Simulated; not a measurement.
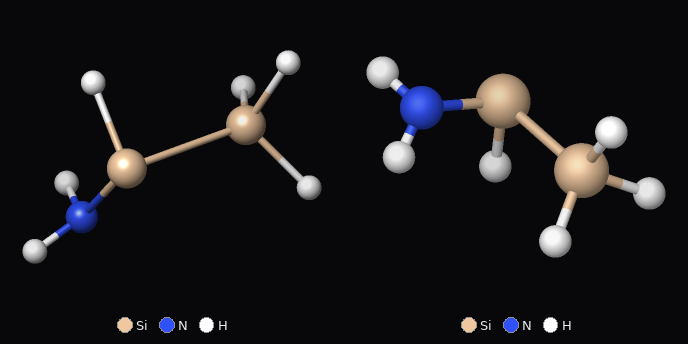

The same structure drawn twice, from different directions.

The species has charge −1 and is a spin singlet. The geometry was computed by an optimisation with PBE0-D4/def2-TZVPD. No frequency run is at hand to confirm it as a minimum.

What does the picture show?

Formula H6NSi2(-). This geometry has C1 symmetry. Coordination: 1 Si trigonal pyramidal; 1 N trigonal pyramidal; 1 Si tetrahedral.

Cost: the PBE0-D4/def2-TZVPD run behind this (9 atoms in its input) took 43 s (wall time) on 2 threads of Arm Neoverse V1. The host was shared, so the time is rough. The program was a development build.
